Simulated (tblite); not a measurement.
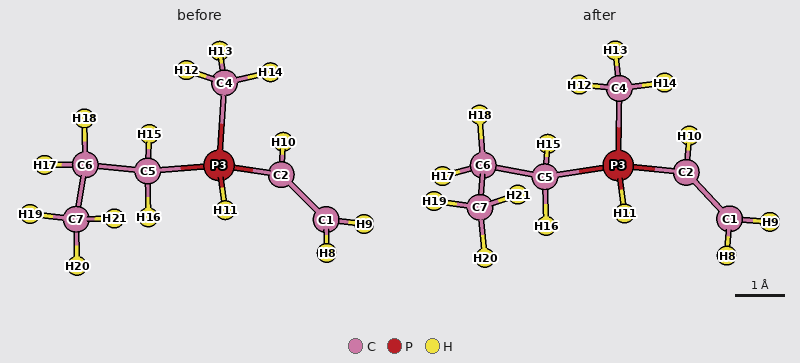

The structure of C$_{6}$H$_{14}$P (charge +1) before (left) and after (right) a relaxation, at one scale.

The picture is a ball-and-stick view, seen at a tilt.

Level of theory: tblite, GFN2-xTB geometry optimisation, gas phase. 

Describe what moved and what it gained.

Answer. H21 moves most after the best rigid fit: 0.51 Å. By element the largest moves are H 0.51 Å, C 0.29 Å, P 0.17 Å. Near-neighbour distances that change, for instance: P3–C4 1.777 → 1.805 Å, P3–H11 1.405 → 1.377 Å, C2–P3 1.767 → 1.792 Å, P3–C5 1.796 → 1.819 Å. Among the angles between lasting bonds that change: C4–P3–H11 116.7° → 109.1°, C4–P3–C5 104.8° → 111.7°, C2–P3–C4 103.1° → 110.0°. After 117 geometry steps the energy has fallen by 6.34 kcal/mol.

Cost: the GFN2-xTB geometry optimisation behind this (21 atoms in its input) needed 0.85 s on one thread of Arm Neoverse V1, with a peak memory of 0.18 GiB. The host was shared with other jobs.
